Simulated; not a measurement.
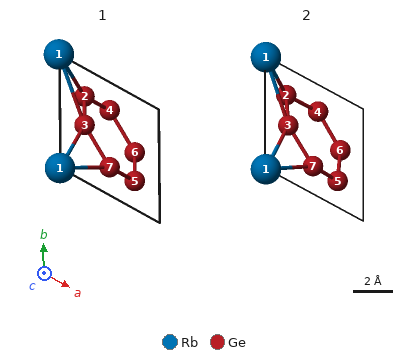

Two geometries of crystalline RbGe$_{6}$ (a generated structure, set up in P1) (coarse preliminary run), drawn at one scale. One is the start of a relaxation, the other its converged end. A ball-and-stick model of the cell of the calculation, reduced to other axes, seen along the c axis. Lengths and directions refer to the drawn axes.

All numbers below come from an electronic-structure code, DFT PBE, scalar-relativistic, plane waves, PAW. (plane-wave cutoff 420 eV; k-point mesh 4 × 4 × 4; occupations gaussian; smearing width 0.2 eV; no spin polarisation; cell and atoms relaxed; force threshold 0.025 eV/Å; at most 60 steps)

Q: Which one is relaxed?

A: Structure 1 is the relaxed one. The largest move relative to the cell is that of Ge4, 0.25 Å roughly along [−3 −1 −3]. By element the largest moves are Ge 0.25 Å, Rb 0.17 Å. The volume changes by +2.4 %, with a 6.114 → 6.229 Å (+1.9 %), b 6.162 → 6.248 Å (+1.4 %), c 6.175 → 6.228 Å (+0.9 %), β 108.7° → 109.3°, γ 108.6° → 109.5°. Some distances before and after: Rb1–Ge4 3.735 → 4.032 Å, Rb1–Ge2 3.741 → 4.015 Å, Rb1–Ge6 3.758 → 4.031 Å, Ge6–Ge7 2.816 → 2.548 Å. Within 0.06 Å the space group is P1 at the start and Im-3m at the end; at a tighter tolerance it can be lower. Over 4 accepted moves (5 points after the start) the energy falls by 0.952 eV per cell of the calculation. Largest force component: 2.1 eV/Å at the start, 0.0016 eV/Å at the end. Pressure: 3.11 GPa at the start and 0.00 GPa at the end. The SCF was repeated once at an unchanged geometry on a basis and grid sized afresh for the cell, which shifted the energy by 0.6 meV per cell of the calculation at most. Cost: 55 s on 4 threads of Arm Neoverse V2, with other jobs on the host, peak memory 0.71 GiB.
